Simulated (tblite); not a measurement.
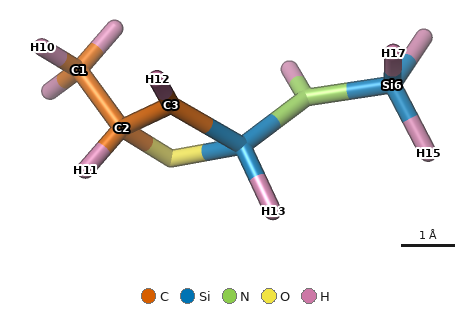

*The structure (stick view, seen at a tilt; atoms are numbered from 1 in the order of the input).*

# Frequency calculation of C3H10NOSi2

C3H10NOSi2, multiplicity 2, computed with GFN2-xTB harmonic vibrations, gas phase (tblite 0.8.0).

It belongs to a series of runs on one base structure; here: H removed from sp3 C.

Input file
```
{"job": {"kind": "ir", "xc": "GFN2-xTB", "basis": "xTB"}, "charge": 0, "multiplicity": 2}
C     -2.718166     0.002593     0.875254
C     -1.810945    -0.432374    -0.271089
C     -0.714541    -1.359517     0.096796
Si     0.453422    -0.078775    -0.571293
N      1.518322     0.831909     0.425028
Si     3.210966     0.564715     0.654537
O     -1.027996     0.662042    -0.758641
H     -2.110545     0.389836     1.689200
H     -3.390624     0.784252     0.532025
H     -3.297798    -0.846120     1.228814
H     -2.432073    -0.809535    -1.096894
H     -0.837624    -2.344407     0.505002
H      1.107771    -0.371780    -1.839432
H      1.078783     1.515825     1.018823
H      3.889655     0.735883    -0.630298
H      3.636667     1.564187     1.634249
H      3.437728    -0.796705     1.147469
```

The first line tells a small driver script what to run in tblite; the rest is the geometry in Å.

Launched with:
```bash
OMP_NUM_THREADS=1 python <driver script> task.json out
```

Log
```
mode    cm-1     km/mol
  1      13.7      2.50
  2      55.1      1.49
  3      81.1      0.58
  4     134.3      3.74
  5     178.8      1.94
  6     192.2     12.09
  7     204.0     22.17
  8     239.1     11.41
  9     248.9     79.56
 10     331.0      7.45
 11     425.4      8.16
 12     560.1     14.43
 13     572.9     15.83
 14     586.0    124.46
 15     607.3     80.51
 16     710.5    176.60
 17     728.0     92.72
 18     748.3    119.26
 19     757.2    243.18
 20     793.2    186.58
 21     818.6    496.09
 22     859.4     25.80
 23     910.1     12.65
 24     960.6     16.34
 25     989.9    242.94
 26    1024.9     22.83
 27    1060.3     29.87
 28    1095.2     63.36
 29    1169.3      7.03
 30    1185.4    391.69
 31    1230.7     16.61
 32    1267.1      7.32
 33    1378.4      4.09
 34    1471.1      2.92
 35    1487.7      2.78
 36    2227.0    380.89
 37    2254.4    319.45
 38    2256.1    127.69
 39    2300.5    386.58
 40    2831.5     70.85
 41    3036.2     20.42
 42    3039.1     26.89
 43    3041.3     21.72
 44    3116.2     43.55
 45    3480.5      2.07
```

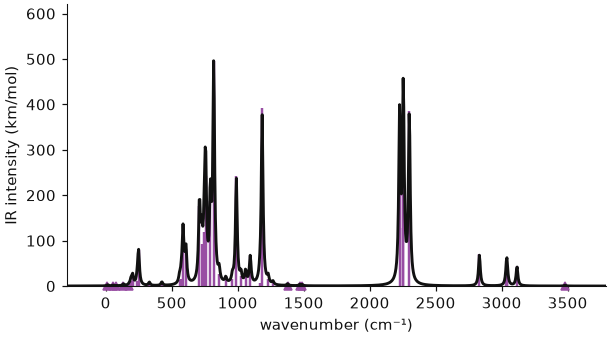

*Harmonic infrared spectrum, unscaled: sticks (degenerate modes added up, dark ones marked on the axis) with a Lorentzian envelope of 16 cm⁻¹ full width, scaled to the tallest stick.*

45 modes from 14 to 3480 cm⁻¹, none imaginary. The strongest line is at 819 cm⁻¹ (496 km/mol).

Results in brief

- outcome: converged
- total energy: −597.5769 eV
- zero-point energy: 75.2790 kcal/mol
- hardware: 1 CPU thread, shared host
- wall time: 0.67 s
- peak memory: 0.18 GiB

Hardware: one thread of Arm Neoverse V1. The machine was shared with other jobs.
